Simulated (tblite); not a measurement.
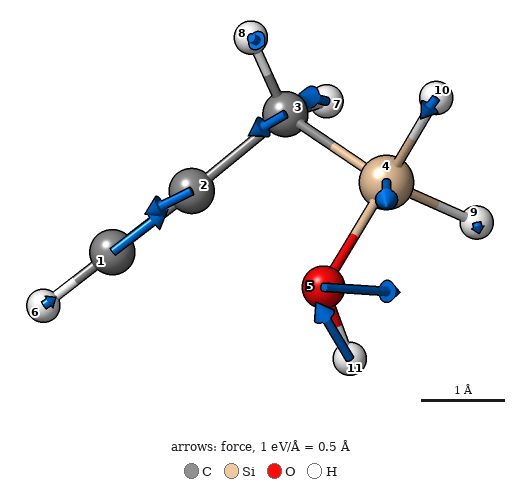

Starting geometry of C3H6OSi with the computed forces as blue arrows. Style: ball-and-stick. Shown at a tilt.

Method: GFN2-xTB geometry optimisation, gas phase in tblite 0.8.0. 

Is this structure relaxed? If not, where do the atoms go?

It isn't relaxed: the largest force vector, on O5, is 2.70 eV/Å. The final displacements follow the starting forces only in part (cosine between the two patterns 0.30). The atom that moves furthest after the best rigid fit is H11 (1.01 Å). Largest moves by element: H 1.01 Å, O 0.51 Å, C 0.32 Å, Si 0.23 Å. Near-neighbour distances that change, for instance: Si4–O5 1.716 → 1.624 Å, O5–H11 1.002 → 0.954 Å, Si4–H10 1.499 → 1.456 Å, C3–H7 1.123 → 1.091 Å. Bond angles that change, for instance: Si4–O5–H11 107.1° → 121.3°, O5–Si4–H10 111.7° → 102.7°, H9–Si4–H10 106.3° → 113.9°. Groups turn about Si4–O5 by about 60°, C3–Si4 by about 30°. Over 118 geometry steps the energy falls by 46.1 kJ/mol. Cost: 0.53 s on 1 thread of Arm Neoverse V1 (shared host).
